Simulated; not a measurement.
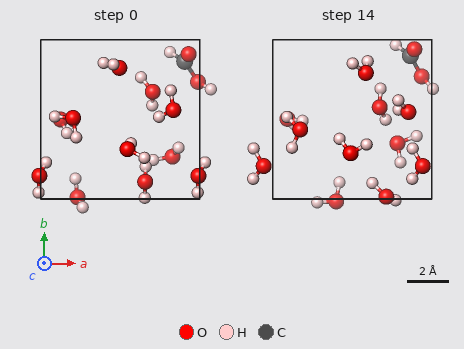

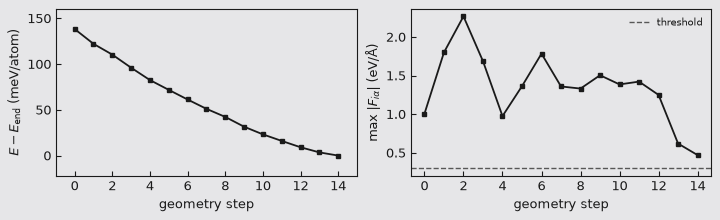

First and last geometry of a relaxation of an amorphous cell of composition H$_{22}$CO$_{12}$, with the history of the run. A ball-and-stick model of the cell of the calculation, seen along the c axis.

The cell holds 10 H2O + 1 HCOOH. The run prepares the start of a later molecular dynamics calculation, from a guessed geometry.

Level of theory: DFT PBEsol, scalar-relativistic, plane waves, PAW.

The input:
```yaml
accuracy: low
crystal:
  lattice:
    - [7.785443, 0.0, 0.0]
    - [0.0, 7.785443, 0.0]
    - [0.0, 0.0, 7.785443]
  atoms:
    - { symbol: O, position: [0.8276431, 0.2661807, 0.2399757] }
    - { symbol: H, position: [0.8658539, 0.3222967, 0.3442258] }
    - { symbol: H, position: [0.7065443, 0.2454954, 0.2595807] }
    - { symbol: O, position: [0.1249568, 0.4997378, 0.3414045] }
    - { symbol: H, position: [0.2051637, 0.4899747, 0.246807] }
    - { symbol: H, position: [0.1640656, 0.4143193, 0.4229602] }
    - { symbol: O, position: [0.2310679, 0.0106781, 0.1877446] }
    - { symbol: H, position: [0.2631077, -0.0521767, 0.2902135] }
    - { symbol: H, position: [0.2176252, 0.1278642, 0.2272902] }
    - { symbol: O, position: [0.5448182, 0.3132523, 0.9901026] }
    - { symbol: H, position: [0.566528, 0.3501544, 0.8732948] }
    - { symbol: H, position: [0.6510939, 0.2585696, 1.0246341] }
    - { symbol: O, position: [0.4935025, 0.8242419, 0.8524218] }
    - { symbol: H, position: [0.4567235, 0.8458317, 0.9692906] }
    - { symbol: H, position: [0.3947578, 0.855546, 0.7835256] }
    - { symbol: O, position: [0.7036666, 0.6739542, 0.445928] }
    - { symbol: H, position: [0.630099, 0.7652271, 0.404284] }
    - { symbol: H, position: [0.7004062, 0.5889047, 0.3551916] }
    - { symbol: O, position: [0.8330943, 0.5590176, 0.8498033] }
    - { symbol: H, position: [0.8170748, 0.6823891, 0.8497408] }
    - { symbol: H, position: [0.7432681, 0.5169667, 0.7747026] }
    - { symbol: O, position: [0.6559478, 0.108059, 0.5895234] }
    - { symbol: H, position: [0.6590578, 0.2039132, 0.5102804] }
    - { symbol: H, position: [0.6534485, 0.0079985, 0.5156397] }
    - { symbol: O, position: [0.2025304, 0.5096756, 0.8789568] }
    - { symbol: H, position: [0.0884416, 0.518184, 0.8300846] }
    - { symbol: H, position: [0.222188, 0.3871914, 0.8883562] }
    - { symbol: O, position: [-0.009199, 0.1459513, 0.7934495] }
    - { symbol: H, position: [0.0325078, 0.2300621, 0.7118219] }
    - { symbol: H, position: [-0.0140218, 0.0402807, 0.7279697] }
    - { symbol: O, position: [0.9880023, 0.7362311, 0.0861592] }
    - { symbol: C, position: [0.9046459, 0.8656867, 0.1660498] }
    - { symbol: O, position: [0.9290991, 0.9106929, 0.3131147] }
    - { symbol: H, position: [1.0688314, 0.6895205, 0.1706388] }
    - { symbol: H, position: [0.8117998, 0.9233773, 0.0773016] }
basis:
  ecutwfc: 420.0
kpoints:
  mp_grid: { grid: [1, 1, 1] }
hamiltonian:
  xc: pbesol
scf:
  occupations: { method: fermi_dirac, width: 0.02 }
  lower_state_search: "off"
relax:
  f_tol: 0.3
  max_steps: 15
  adjacent_minimum: "off"
```

Launched with:
```bash
dft run input.yaml --threads 1 --pin off --max-ram 3072MiB --backend cpu --events-out ev --progress --plain --runs-dir out
```

> What do the curves and the structures tell?

The relaxation stopped without meeting its thresholds, so the last structure isn't shown to be converged. It used up its limit of 15 steps. Over 14 geometry steps the energy falls by 138 meV per atom. The largest force component goes from 1 to 0.47 eV/Å. The atom that moves furthest is H9 (1.80 Å roughly along [2 0 −1]). By element the largest moves are H 1.80 Å, O 1.34 Å, C 0.42 Å. The cell stays as it was. Near-neighbour distances that change, for instance: O4–H5 0.969 → 1.041 Å, O31–H34 0.980 → 1.022 Å, O31–C32 1.350 → 1.309 Å, O19–H21 0.969 → 1.005 Å. Bond angles that change, for instance: C32–O31–H34 106.0° → 114.6°, H11–O10–H12 104.0° → 107.7°, H26–O25–H27 104.0° → 100.4°.

Limits of the set-up: the program's low-accuracy preset was used; the periodic images lie only 7.8 Å apart, so the values are limited by the cell's size.

Timing: the PBEsol relaxation behind this (35 atoms in its input) lasted 53 s of wall time on one thread of Arm Neoverse V1, with a peak memory of 0.44 GiB. The host was shared, and the program was a development build.
